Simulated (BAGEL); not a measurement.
# One shape, several levels: triplet B2PH5

Wanted: a comparison of 3 runs (ROHF/6-31G*, UHF/6-31G*, ROHF/def2-SVPD) of triplet B2PH5. 

Program for the calculation: BAGEL 1.2.2.

15 further runs of the same task are left out: 15 set aside as unsound or not needed.

## (1) Starting point

B2PH5: 8 atoms, total charge 0, spin state triplet. SMILES of the parent species: `BPB`. The shape is that of a GFN2-xTB optimisation. That shape belongs to the parent species and isn't relaxed for this state.

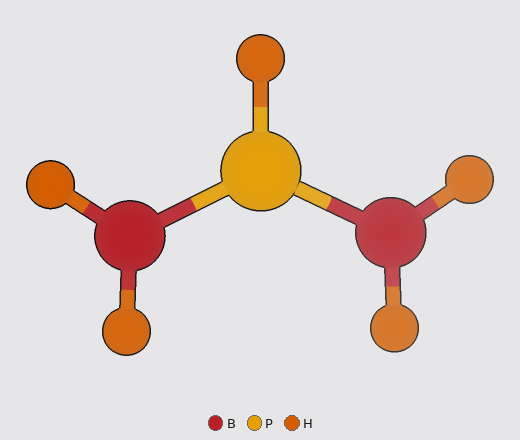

Viewed from a chosen angle; boron red, phosphorus amber, hydrogen orange.

## (2) The energy at ROHF/6-31G(d) (density fitting with qzvpp-jkfit, spherical functions) (run 1)

Input file input.json:

```json
{ "bagel": [

{
  "title": "molecule",
  "basis": "6-31gs.json",
  "df_basis": "qzvpp-jkfit",
  "angstrom": true,
  "geometry": [
    { "atom": "B", "xyz": [   -1.222880,    0.755110,   -0.773190 ] },
    { "atom": "P", "xyz": [   -0.053230,    0.244130,    0.489240 ] },
    { "atom": "B", "xyz": [    1.289880,   -0.938350,    0.346080 ] },
    { "atom": "H", "xyz": [   -2.093210,    1.493130,   -0.523530 ] },
    { "atom": "H", "xyz": [   -1.084030,    0.331020,   -1.855290 ] },
    { "atom": "H", "xyz": [   -0.275110,    0.748970,    1.749410 ] },
    { "atom": "H", "xyz": [    1.940270,   -1.226150,    1.273170 ] },
    { "atom": "H", "xyz": [    1.498310,   -1.407840,   -0.705890 ] }
  ]
},
{
  "title": "rohf",
  "charge": 0,
  "nopen": 2
},
{
  "title": "print",
  "file": "orbitals.molden",
  "orbitals": true
}

]}
```

The basis set 6-31G* is read from a file made from the Basis Set Exchange's data (not shown).

Launch:

```console
BAGEL_NUM_THREADS=1 BAGEL input.json > input.out
```

Log:

```text
* using 1 threads per process

  ===============================================================
  ===============================================================

  *** Geometry ***

  { "atom" : "B", "xyz" : [     -2.310908,      1.426951,     -1.461117 ] },
  { "atom" : "P", "xyz" : [     -0.100590,      0.461339,      0.924530 ] },
  { "atom" : "B", "xyz" : [      2.437520,     -1.773225,      0.653996 ] },
[... 4 lines of this table left out ...]
  { "atom" : "H", "xyz" : [      2.831396,     -2.660432,     -1.333939 ] },

  Number of auxiliary basis functions:      368

  Since a DF basis is specified, we compute 2- and 3-index integrals:
    o Being stored without compression. Storage requirement is 0.009 GB

  Number of basis functions:       56
  Number of electrons      :       30

    * METHOD: MOLECULE                             0.14

  *** Open-shell HF ***

  === Nuclear Repulsion ===
    81.8141465121

      * DIIS with orbital gradients will be used.

  === ROHF iteration (6-31gs.json) ===
      0       -392.77225681          0.02705987           0.05
      1       -392.83624420          0.00722002           0.04
      2       -392.84105063          0.00196128           0.05
[... 13 lines of this table left out ...]
     16       -392.84153181          0.00000001           0.04
    * SCF iteration converged.

    * S^2 (ROHF) is 2.0000

    * Permanent dipole moment:
           (    0.115170,    -0.404056,    -0.868229) a.u.

    * METHOD: ROHF                                 0.79

    * METHOD: PRINT                                0.01

  ===============================================================
```

Wall time 1.1 s (1 thread of Arm Neoverse V1, shared host).

## (3) The energy at UHF/6-31G(d) (density fitting with qzvpp-jkfit, spherical functions) (run 2)

Input file calc.json:

```json
{ "bagel": [

{
  "title": "molecule",
  "basis": "6-31gs.json",
  "df_basis": "qzvpp-jkfit",
  "angstrom": true,
  "geometry": [
    { "atom": "B", "xyz": [      -1.222880,       0.755110,      -0.773190 ] },
    { "atom": "P", "xyz": [      -0.053230,       0.244130,       0.489240 ] },
    { "atom": "B", "xyz": [       1.289880,      -0.938350,       0.346080 ] },
    { "atom": "H", "xyz": [      -2.093210,       1.493130,      -0.523530 ] },
    { "atom": "H", "xyz": [      -1.084030,       0.331020,      -1.855290 ] },
    { "atom": "H", "xyz": [      -0.275110,       0.748970,       1.749410 ] },
    { "atom": "H", "xyz": [       1.940270,      -1.226150,       1.273170 ] },
    { "atom": "H", "xyz": [       1.498310,      -1.407840,      -0.705890 ] }
  ]
},

{ "title": "uhf", "nopen": 2 },

{ "title": "print", "file": "orbitals.molden", "orbitals": true }

]}
```

The basis set 6-31G* is read from a file made from the Basis Set Exchange's data (not shown).

Launch:

```console
BAGEL_NUM_THREADS=1 BAGEL calc.json > calc.out
```

Log:

```text
* using 1 threads per process

  ===============================================================
  ===============================================================

  *** Geometry ***

  { "atom" : "B", "xyz" : [     -2.310908,      1.426951,     -1.461117 ] },
  { "atom" : "P", "xyz" : [     -0.100590,      0.461339,      0.924530 ] },
  { "atom" : "B", "xyz" : [      2.437520,     -1.773225,      0.653996 ] },
[... 4 lines of this table left out ...]
  { "atom" : "H", "xyz" : [      2.831396,     -2.660432,     -1.333939 ] },

  Number of auxiliary basis functions:      368

  Since a DF basis is specified, we compute 2- and 3-index integrals:
    o Being stored without compression. Storage requirement is 0.009 GB

  Number of basis functions:       56
  Number of electrons      :       30

    * METHOD: MOLECULE                             0.13

  *** Open-shell HF ***

  === Nuclear Repulsion ===
    81.8141465121

      * DIIS with orbital gradients will be used.

  === UHF iteration (6-31gs.json) ===
      0       -392.77225681          0.02705987           0.04
      1       -392.84047804          0.00720621           0.04
      2       -392.84591500          0.00195458           0.04
[... 13 lines of this table left out ...]
     16       -392.84658407          0.00000001           0.04
    * SCF iteration converged.

    * S^2 (UHF) is 2.0145

    * Permanent dipole moment:
           (    0.115057,    -0.401692,    -0.863870) a.u.

    * METHOD: UHF                                  0.84

    * METHOD: PRINT                                0.01

  ===============================================================
```

Wall time 1.1 s (1 thread of Arm Neoverse V1, shared host).

## (4) The energy at ROHF/def2-SVPD (density fitting with qzvpp-jkfit) (run 3)

Input file input.json:

```json
{ "bagel" : [

{
  "title" : "molecule",
  "basis" : "def2-svpd.json",
  "df_basis" : "qzvpp-jkfit",
  "angstrom" : true,
  "geometry" : [
    { "atom" : "B", "xyz" : [      -1.222880,       0.755110,      -0.773190 ] },
    { "atom" : "P", "xyz" : [      -0.053230,       0.244130,       0.489240 ] },
    { "atom" : "B", "xyz" : [       1.289880,      -0.938350,       0.346080 ] },
    { "atom" : "H", "xyz" : [      -2.093210,       1.493130,      -0.523530 ] },
    { "atom" : "H", "xyz" : [      -1.084030,       0.331020,      -1.855290 ] },
    { "atom" : "H", "xyz" : [      -0.275110,       0.748970,       1.749410 ] },
    { "atom" : "H", "xyz" : [       1.940270,      -1.226150,       1.273170 ] },
    { "atom" : "H", "xyz" : [       1.498310,      -1.407840,      -0.705890 ] }
  ]
},

{ "title" : "rohf", "nopen" : 2 },

{ "title" : "print", "file" : "orbitals.molden", "orbitals" : true }

]}
```

The basis set def2-SVPD is read from a file made from the Basis Set Exchange's data (not shown).

Launch:

```console
BAGEL_NUM_THREADS=1 BAGEL input.json > input.out
```

Log:

```text
* using 1 threads per process

  ===============================================================
  ===============================================================

  *** Geometry ***

  { "atom" : "B", "xyz" : [     -2.310908,      1.426951,     -1.461117 ] },
  { "atom" : "P", "xyz" : [     -0.100590,      0.461339,      0.924530 ] },
  { "atom" : "B", "xyz" : [      2.437520,     -1.773225,      0.653996 ] },
[... 4 lines of this table left out ...]
  { "atom" : "H", "xyz" : [      2.831396,     -2.660432,     -1.333939 ] },

  Number of auxiliary basis functions:      368

  Since a DF basis is specified, we compute 2- and 3-index integrals:
    o Being stored without compression. Storage requirement is 0.032 GB

  Number of basis functions:      104
  Number of electrons      :       30

    * METHOD: MOLECULE                             0.17

  *** Open-shell HF ***

  === Nuclear Repulsion ===
    81.8141465121

      * DIIS with orbital gradients will be used.

  === ROHF iteration (def2-svpd.json) ===
      0       -392.61498488          0.02566568           0.10
      1       -392.72066924          0.00750809           0.09
      2       -392.73009275          0.00212450           0.09
[... 13 lines of this table left out ...]
     16       -392.73123492          0.00000001           0.09
    * SCF iteration converged.

    * S^2 (ROHF) is 2.0000

    * Permanent dipole moment:
           (    0.105674,    -0.341845,    -0.753272) a.u.

    * METHOD: ROHF                                 1.73

    * METHOD: PRINT                                0.03

  ===============================================================
```

Run time: 2.1 s. Hardware: 1 thread of Arm Neoverse V1, shared host; peak memory 0.11 GiB.

## (5) The series

```csv
run,level,energy (Eh),dipole moment (D),⟨S²⟩,wall time
1,"ROHF/6-31G* (density fitting with qzvpp-jkfit, spherical functions)",-392.841532,2.45,2.000,1.1 s
2,"UHF/6-31G* (density fitting with qzvpp-jkfit, spherical functions)",-392.846584,2.44,2.014,1.1 s
3,ROHF/def2-SVPD (density fitting with qzvpp-jkfit),-392.731235,2.12,2.000,2.1 s
```

## (6) Summary of results

```
            quantity          value
 run 3: total energy  -392.73123 Eh
run 3: dipole moment         2.12 D
         run 3: ⟨S²⟩          2.000
```

The dipole moment (its size) runs from 2.12 D (ROHF/def2-SVPD) to 2.45 D (ROHF/6-31G*). All runs together took 4.3 s, the longest 2.1 s.
